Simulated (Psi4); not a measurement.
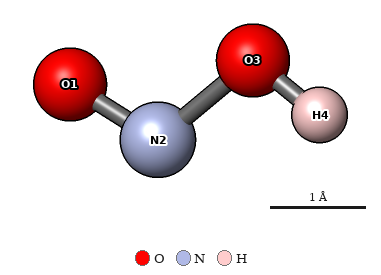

The structure (ball-and-stick view, seen at a tilt; atoms are numbered from 1 in the order of the input). Bond lengths as drawn: H–O 0.97 Å and N–O 1.18 to 1.39 Å.

**Field calculation, with input and output: NHO$_{2}$**

NHO$_{2}$ (nitrous acid), computed with SOS-MP2/aug-pcseg-1, RHF, DKH2, in an applied electric field (Psi4 1.11).

The geometry comes from this level: GFN2-xTB.

Input file (hno2.py)
```python
import psi4

psi4.set_memory('1600 MB')
psi4.set_num_threads(1)
psi4.set_output_file('hno2.out', False)

with open('hno2.xyz') as f:
    atoms = ''.join(f.readlines()[2:])
molecule = psi4.geometry('0 1\n' + atoms + 'symmetry c1\nno_reorient\nno_com')

psi4.set_options({
    'basis': 'aug-pcseg-1',
    'freeze_core': True,
    'mp2_type': 'df',
    'perturb_h': True,
    'perturb_with': 'dipole',
    'perturb_dipole': [0.0, 0.0, 0.005],
    'relativistic': 'dkh',
    'dkh_order': 2,
})

e, wfn = psi4.energy('sos-mp2', return_wfn=True)
print(f'sos-mp2 energy: {e:.10f} Eh')
```

File hno2.xyz
```
4
HNO2
O      0.424700     0.045690     1.471310
N      0.319310    -0.411420     0.387280
O     -0.357270     0.415910    -0.505360
H     -0.386730    -0.050180    -1.353230
```

Machine: 1 thread of Intel Xeon (Sapphire Rapids), 64 GiB of memory available, shared host.

Run as:
```bash
python hno2.py
```

What the program printed
```
Psi4 1.11 release

Relativistic analytic gradients are not implemented yet, re-routing to finite differences.

   => Loading Basis Set <=

    Name: AUG-PCSEG-1
    Role: ORBITAL
    Keyword: BASIS

         ---------------------------------------------------------
                                   SCF
                              RHF Reference
                        1 Threads,   1525 MiB Core
         ---------------------------------------------------------

  ==> Geometry <==

    Molecular point group: c1
    Full point group: C1

    Geometry (in Angstrom), charge = 0, multiplicity = 1:

       Center              X                  Y                   Z               Mass
    ------------   -----------------  -----------------  -----------------  -----------------
         O            0.424700000000     0.045690000000     1.471310000000    15.994914619570
         N            0.319310000000    -0.411420000000     0.387280000000    14.003074004430
         O           -0.357270000000     0.415910000000    -0.505360000000    15.994914619570
         H           -0.386730000000    -0.050180000000    -1.353230000000     1.007825032230

  Running in c1 symmetry.

  Rotational constants: A =      3.07751  B =      0.34505  C =      0.31026 [cm^-1]
  Rotational constants: A =  92261.34971  B =  10344.21744  C =   9301.36144 [MHz]
  Nuclear repulsion =   69.901260992252659

  Charge       = 0
  Multiplicity = 1
  Electrons    = 24
  Nalpha       = 12
  Nbeta        = 12

  ==> Algorithm <==

  SCF Algorithm Type is PK.
  DIIS enabled.
  MOM disabled.
  Fractional occupation disabled.
  Guess Type is SAD.
  Energy threshold   = 1.00e-08
  Density threshold  = 1.00e-08
  Integral threshold = 1.00e-12

  ==> Primary Basis <==

  Basis Set: AUG-PCSEG-1
    Blend: AUG-PCSEG-1
    Number of shells: 32
    Number of basis functions: 78
    Number of Cartesian functions: 84
    Spherical Harmonics?: true
    Max angular momentum: 2

   => Loading Basis Set <=

    Name: (AUG-PCSEG-1 AUX)
    Role: DECON
    Keyword: BASIS_RELATIVISTIC

  ==> Integral Setup <==

  Using in-core PK algorithm.
   Calculation information:
      Number of atoms:                   4
      Number of AO shells:              32
      Number of primitives:             55
      Number of atomic orbitals:        84
      Number of basis functions:        78

      Integral cutoff                 1.00e-12
      Number of threads:                 1

  Performing in-core PK
  Using 9495642 doubles for integral storage.
  We computed 138665 shell quartets total.
  Whereas there are 139656 unique shell quartets.

  ==> DiskJK: Disk-Based J/K Matrices <==

    J tasked:                  Yes
    K tasked:                  Yes
    wK tasked:                  No
    Memory [MiB]:             1144
    Schwarz Cutoff:          1E-12

  Perturbing V by 0.005000 mu(z).
    Computing 2-order Douglas-Kroll-Hess integrals.
    Adding Douglas-Kroll-Hess corrections to the potential integrals.
  Minimum eigenvalue in the overlap matrix is 8.4639314507E-04.
  Reciprocal condition number of the overlap matrix is 1.2732070411E-04.
    Using symmetric orthogonalization.

  ==> Pre-Iterations <==

  SCF Guess: Superposition of Atomic Densities via on-the-fly atomic UHF (no occupation information).

   -------------------------
    Irrep   Nso     Nmo
   -------------------------
     A         78      78
   -------------------------
    Total      78      78
   -------------------------

  ==> Iterations <==

                        Total Energy        Delta E     RMS |[F,P]|

   @RHF iter SAD:  -203.91229246451630   -2.03912e+02   0.00000e+00
   @RHF iter   1:  -204.63599853433666   -7.23706e-01   6.09941e-03 ADIIS/DIIS
   @RHF iter   2:  -204.68339227478543   -4.73937e-02   4.61455e-03 ADIIS/DIIS
   @RHF iter   3:  -204.72846039592628   -4.50681e-02   6.53598e-04 ADIIS/DIIS
   @RHF iter   4:  -204.73033068138264   -1.87029e-03   2.75312e-04 ADIIS/DIIS
   @RHF iter   5:  -204.73069976153351   -3.69080e-04   1.20626e-04 ADIIS/DIIS
   @RHF iter   6:  -204.73084300406256   -1.43243e-04   5.31294e-05 DIIS
   @RHF iter   7:  -204.73087955592311   -3.65519e-05   1.29351e-05 DIIS
   @RHF iter   8:  -204.73088111545752   -1.55953e-06   3.62701e-06 DIIS
   @RHF iter   9:  -204.73088121159316   -9.61356e-08   1.36624e-06 DIIS
   @RHF iter  10:  -204.73088122535643   -1.37633e-08   4.30366e-07 DIIS
   @RHF iter  11:  -204.73088122704431   -1.68788e-09   1.28811e-07 DIIS
   @RHF iter  12:  -204.73088122723911   -1.94802e-10   4.10109e-08 DIIS
   @RHF iter  13:  -204.73088122726722   -2.81091e-11   2.03187e-08 DIIS
   @RHF iter  14:  -204.73088122727808   -1.08571e-11   1.07155e-08 DIIS
   @RHF iter  15:  -204.73088122728154   -3.46745e-12   3.97598e-09 DIIS
  Energy and wave function converged.

  ==> Post-Iterations <==

    Orbital Energies [Eh]
    ---------------------

    Doubly Occupied:

       1A    -20.668637     2A    -20.652489     3A    -15.801614
       4A     -1.614518     5A     -1.424663     6A     -0.963730
       7A     -0.798286     8A     -0.739378     9A     -0.689307
      10A     -0.627023    11A     -0.532905    12A     -0.464268

    Virtual:

      13A      0.045883    14A      0.077462    15A      0.083651
      16A      0.105060    17A      0.128444    18A      0.152206
      19A      0.164023    20A      0.179771    21A      0.189027
      22A      0.207633    23A      0.210288    24A      0.227184
      25A      0.253368    26A      0.270275    27A      0.330409
      28A      0.348476    29A      0.385432    30A      0.401449
      31A      0.426197    32A      0.527351    33A      0.534855
      34A      0.567264    35A      0.586497    36A      0.617335
      37A      0.644625    38A      0.667322    39A      0.671517
      40A      0.701692    41A      0.709324    42A      0.733261
      43A      0.756544    44A      0.762267    45A      0.801852
      46A      0.807019    47A      0.897757    48A      1.019094
      49A      1.151907    50A      1.259303    51A      1.292163
      52A      1.485590    53A      1.566486    54A      1.580968
      55A      1.595584    56A      1.608496    57A      1.734095
      58A      1.838788    59A      2.122844    60A      2.210485
      61A      2.240870    62A      2.313211    63A      2.353949
      64A      2.364951    65A      2.537900    66A      2.614788
      67A      2.718270    68A      2.756515    69A      2.806097
      70A      2.860681    71A      2.944006    72A      3.075726
      73A      3.097306    74A      3.259345    75A      3.509259
      76A      3.729738    77A      3.782986    78A      4.046274

    Final Occupation by Irrep:
              A
    DOCC [    12 ]
    NA   [    12 ]
    NB   [    12 ]

  @RHF Final Energy:  -204.73088122728154

   => Energetics <=

    Nuclear Repulsion Energy =             69.9012609922526593
    One-Electron Energy =                -419.3106491780025067
    Two-Electron Energy =                 144.6785069584682901
    Total Energy =                       -204.7308812272815430

Computation Completed

Properties will be evaluated at   0.000000,   0.000000,   0.000000 [a0]

Properties computed using the SCF density matrix

 Multipole Moments:

 ------------------------------------------------------------------------------------
     Multipole            Electronic (a.u.)      Nuclear  (a.u.)        Total (a.u.)
 ------------------------------------------------------------------------------------

 L = 1.  Multiply by 2.5417464519 to convert [e a0] to [Debye]
 Dipole X            :         -4.6356155            4.5124392           -0.1231763
 Dipole Y            :         -1.7872534            1.4412563           -0.3459971
 Dipole Z            :        -18.1988279           17.1687855           -1.0300424
 Magnitude           :                                                    1.0935601

 ------------------------------------------------------------------------------------

	total time  =          2 seconds =       0.03 minutes
   => Loading Basis Set <=

    Name: (AUG-PCSEG-1 AUX)
    Role: DECON
    Keyword: BASIS_RELATIVISTIC

 MINTS: Wrapper to libmints.

   Calculation information:
      Number of threads:                 1
      Number of atoms:                   4
      Number of AO shells:              32
      Number of SO shells:              32
      Number of primitives:             55
      Number of atomic orbitals:        84
      Number of basis functions:        78

      Number of irreps:                  1
      Integral cutoff                 1.00e-12
      Number of functions per irrep: [  78 ]

 OEINTS: Overlap, kinetic, potential, dipole, and quadrupole integrals
         stored in file 35.

      Computing two-electron integrals...done
      Computed 4633111 non-zero two-electron integrals.
        Stored in file 33.

  Module OCC Options:
  ----------------------------------------------------------------------------
  ACTIVE                        => (empty)
  BASIS_RELATIVISTIC            => (empty)
  BENCH                         => (empty)
  CACHELEVEL                    => (empty)
  CCL_ENERGY                    => (empty)
  CC_MAXITER                    => (empty)
  CC_TYPE                       => (empty)
  CEPA_OS_SCALE                 => (empty)
  CEPA_SOS_SCALE                => (empty)
  CEPA_SS_SCALE                 => (empty)
  CEPA_TYPE                     => (empty)
  CI_TYPE                       => (empty)
  CUBEPROP_BASIS_FUNCTIONS      => (empty)
  CUBEPROP_FILEPATH             => (empty)
  CUBEPROP_ISOCONTOUR_THRESHOLD => (empty)
  CUBEPROP_ORBITALS             => (empty)
  CUBEPROP_TASKS                => (empty)
  CUBIC_BASIS_TOLERANCE         => (empty)
  CUBIC_BLOCK_MAX_POINTS        => (empty)
  CUBIC_GRID_OVERAGE            => (empty)
  CUBIC_GRID_SPACING            => (empty)
  CUTOFF                        => (empty)
  DDX                           => (empty)
  DEBUG                         => (empty)
  DERTYPE                       => (empty)
  DF_BASIS_CC                   => (empty)
  DIE_IF_NOT_CONVERGED          => (empty)
  DIIS_MAX_VECS                 => (empty)
  DIIS_MIN_VECS                 => (empty)
  DKH_ORDER                     => 2               !
  DOCC                          => (empty)
  DO_DIIS                       => (empty)
  DO_LEVEL_SHIFT                => (empty)
  DO_SCS                        => (empty)
  DO_SOS                        => (empty)
  E3_SCALE                      => (empty)
  EA_POLES                      => (empty)
  EKT_EA                        => (empty)
  EKT_IP                        => (empty)
  EP_EA_POLES                   => (empty)
  EP_IP_POLES                   => (empty)
  EP_MAXITER                    => (empty)
  EXTERNAL_POTENTIAL_SYMMETRY   => (empty)
  E_CONVERGENCE                 => 1e-06           !
  FREEZE_CORE                   => 1               !
  FREEZE_CORE_POLICY            => (empty)
  FROZEN_DOCC                   => (empty)
  FROZEN_UOCC                   => (empty)
  INTEGRAL_PACKAGE              => (empty)
  IP_POLES                      => (empty)
  LEVEL_SHIFT                   => (empty)
  LITERAL_CFOUR                 => (empty)
  LS_THC_BASIS_TOLERANCE        => (empty)
  LS_THC_DF                     => (empty)
  LS_THC_PRUNING_SCHEME         => (empty)
  LS_THC_RADIAL_POINTS          => (empty)
  LS_THC_SPHERICAL_POINTS       => (empty)
  LS_THC_S_EPSILON              => (empty)
  LS_THC_WEIGHTS_TOLERANCE      => (empty)
  MAT_NUM_COLUMN_PRINT          => (empty)
  MAX_MOGRAD_CONVERGENCE        => (empty)
  MAX_RADIAL_MOMENT             => (empty)
  MBIS_D_CONVERGENCE            => (empty)
  MBIS_MAXITER                  => (empty)
  MBIS_PRUNING_SCHEME           => (empty)
  MBIS_RADIAL_POINTS            => (empty)
  MBIS_SPHERICAL_POINTS         => (empty)
  MOGRAD_DAMPING                => (empty)
  MOLDEN_WITH_VIRTUAL           => (empty)
  MO_MAXITER                    => (empty)
  MO_READ                       => (empty)
  MO_STEP_MAX                   => (empty)
  MO_WRITE                      => (empty)
  MP2_OS_SCALE                  => (empty)
  MP2_SOS_SCALE                 => (empty)
  MP2_SOS_SCALE2                => (empty)
  MP2_SS_SCALE                  => (empty)
  MP2_TYPE                      => DF              !
  MP_TYPE                       => (empty)
  NAT_ORBS                      => (empty)
  NUM_FROZEN_DOCC               => (empty)
  NUM_FROZEN_UOCC               => (empty)
  NUM_GPUS                      => (empty)
  OCC_ORBS_PRINT                => (empty)
  OEPROP                        => (empty)
  OPT_METHOD                    => (empty)
  ORBITAL_OPTIMIZER_PACKAGE     => (empty)
  ORB_OPT                       => FALSE           !
  ORB_RESP_SOLVER               => (empty)
  ORTH_TYPE                     => (empty)
  OS_SCALE                      => (empty)
  PARENT_SYMMETRY               => (empty)
  PCG_BETA_TYPE                 => (empty)
  PCG_CONVERGENCE               => (empty)
  PCG_MAXITER                   => (empty)
  PCM                           => (empty)
  PE                            => (empty)
  PRINT                         => (empty)
  PRINT_NOONS                   => (empty)
  PROPERTIES                    => (empty)
  PROPERTIES_ORIGIN             => (empty)
  PUREAM                        => (empty)
  QC_MODULE                     => (empty)
  RAS1                          => (empty)
  RAS2                          => (empty)
  RAS3                          => (empty)
  RAS4                          => (empty)
  RELATIVISTIC                  => DKH             !
  RELAXED                       => (empty)
  REMP_A                        => (empty)
  RESTRICTED_DOCC               => (empty)
  RESTRICTED_UOCC               => (empty)
  RMS_MOGRAD_CONVERGENCE        => (empty)
  R_CONVERGENCE                 => (empty)
  SCF_TYPE                      => (empty)
  SCREENING                     => (empty)
  SCS_TYPE                      => (empty)
  SOCC                          => (empty)
  SOS_TYPE                      => (empty)
  SPIN_SCALE_TYPE               => SOS             !
  SS_SCALE                      => (empty)
  SYMMETRIZE                    => (empty)
  TPDM_ABCD_TYPE                => (empty)
  WFN                           => (empty)
  WFN_TYPE                      => OMP2            !
  WRITER_FILE_LABEL             => (empty)
  ZORA_BASIS_TOLERANCE          => (empty)
  ZORA_NR_DEBUG                 => (empty)
  ZORA_PRUNING_SCHEME           => (empty)
  ZORA_RADIAL_POINTS            => (empty)
  ZORA_SPHERICAL_POINTS         => (empty)

 ==============================================================================
 ==============================================================================
 ==============================================================================

                             MP2

 ==============================================================================
 ==============================================================================
 ==============================================================================

	MO spaces per irreps...

	IRREP   FC    OCC   VIR  FV
	==============================
	   A     3     9    66    0
	==============================

	Memory is   1600 MB
	Cost of iabc is     24 MB
	Cost of abcd is    144 MB
	Switching to the incore algorithm for iabc..
	Switching to the incore algorithm for abcd..

	Computing MP2 energy using SCF MOs (Canonical MP2)...
	==============================================================================
	Nuclear Repulsion Energy (a.u.)    :    69.90126099225266
	SCF Energy (a.u.)                  :  -204.73088122728154
	REF Energy (a.u.)                  :  -204.73088122728154
	Alpha-Alpha Contribution (a.u.)    :    -0.07725255337590
	Alpha-Beta Contribution (a.u.)     :    -0.40981117439258
	Beta-Beta Contribution (a.u.)      :    -0.07725255337590
	Scaled_SS Correlation Energy (a.u.):    -0.05150170225060
	Scaled_OS Correlation Energy (a.u.):    -0.49177340927110
	SCS-MP2 Total Energy (a.u.)        :  -205.27415633880327
	SOS-MP2 Total Energy (a.u.)        :  -205.22265463655265
	SCSN-MP2 Total Energy (a.u.)       :  -205.00281021516469
	SCS-MP2-VDW Total Energy (a.u.)    :  -205.33269208387995
	SOS-PI-MP2 Total Energy (a.u.)     :  -205.30461687143116
	MP2 Correlation Energy (a.u.)      :    -0.56431628114438
	MP2 Total Energy (a.u.)            :  -205.29519750842593
	==============================================================================

	total time  =          1 seconds =       0.02 minutes
```

Standard output
```
sos-mp2 energy: -205.2226546366 Eh
```

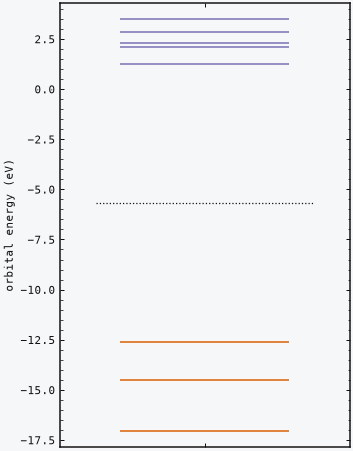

Orbital energies near the frontier (SCF reference); the dotted line parts filled from empty levels, and levels within 0.02 eV of each other stand side by side. Highest filled −12.63 eV, lowest empty 1.25 eV, 13.88 eV apart.

Key numbers

```json
{"quantity": "outcome", "value": "converged"}
{"quantity": "total energy", "value": "−205.222655 hartree"}
{"quantity": "SCF energy", "value": "−204.730881 hartree"}
{"quantity": "MP2 energy", "value": "−205.295198 hartree"}
{"quantity": "correlation energy", "value": "−0.491773 hartree"}
{"quantity": "basis functions", "value": "78"}
{"quantity": "HOMO of the SCF reference", "value": "−12.63 eV"}
{"quantity": "LUMO of the SCF reference", "value": "1.25 eV"}
{"quantity": "wall time", "value": "3.6 s"}
{"quantity": "peak memory", "value": "0.34 GiB"}
```
